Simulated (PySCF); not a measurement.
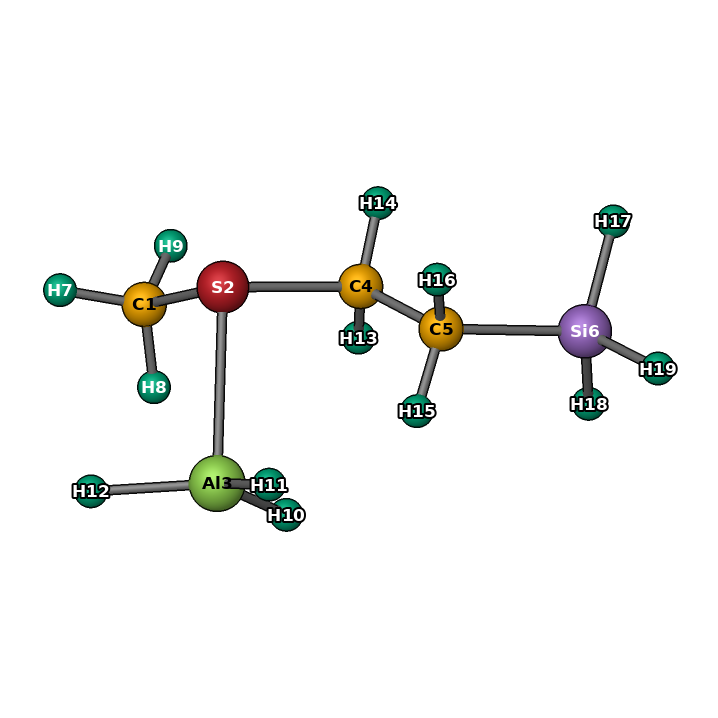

The questions are on isotropic NMR shieldings of the C atoms. Computed geometry: GFN2-xTB optimisation. No frequency run is at hand to confirm it as a minimum. Properties computed with GIAO PBE0/pcSseg-1 NMR shielding, non-relativistic, gas phase (PySCF 2.14.0).

List the isotropic NMR shieldings of the C atoms.

```tsv
atom	σ (ppm)
C1	158.8
C4	141.3
C5	175.3
```

The geometry is semi-empirical. Around Al, Si such bond lengths and angles can be off by a tenth of an ångström or more and by several degrees, and values that hang on the shape move with them.

The PBE0/pcSseg-1 NMR shielding run behind this (19 atoms in its input) needed 85 s on one thread of Intel Xeon at 2.5 GHz, with a peak memory of 0.85 GiB. The host was shared, so the time is rough.
